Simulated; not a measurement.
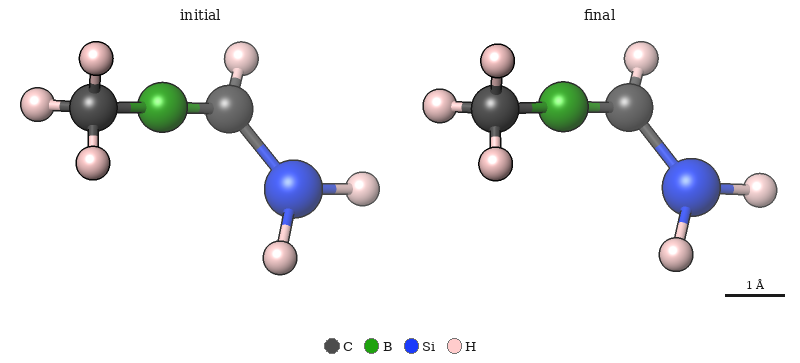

The structure of C$_{2}$H$_{6}$BSi (charge +1) before (left) and after (right) a relaxation, at one scale.

The picture is a ball-and-stick view, seen at a tilt.



The calculation used RKS PBE0-D4/def2-TZVP. Set-up: force threshold 0.005 eV/Å; at most 200 steps.

Describe what moved and what it gained.

The energy falls by 4.03 kJ/mol in 7 geometry steps. Largest force component: 0.55 eV/Å at the start, 0.0026 eV/Å at the end. An H atom moves most after the best rigid fit: 0.090 Å. Largest moves by element: H 0.090 Å, Si 0.051 Å, C 0.036 Å, B 0.024 Å. Near-neighbour distances that change, for instance: C–Si 1.759 → 1.736 Å, H–Si 1.489 → 1.471 Å, C–H 1.108 → 1.090 Å, B–C 1.435 → 1.418 Å. Among the angles between lasting bonds that change: B–C–Si 122.1° → 120.0°. The run took 30 s on 2 threads of Arm Neoverse V1, with other jobs on the host.
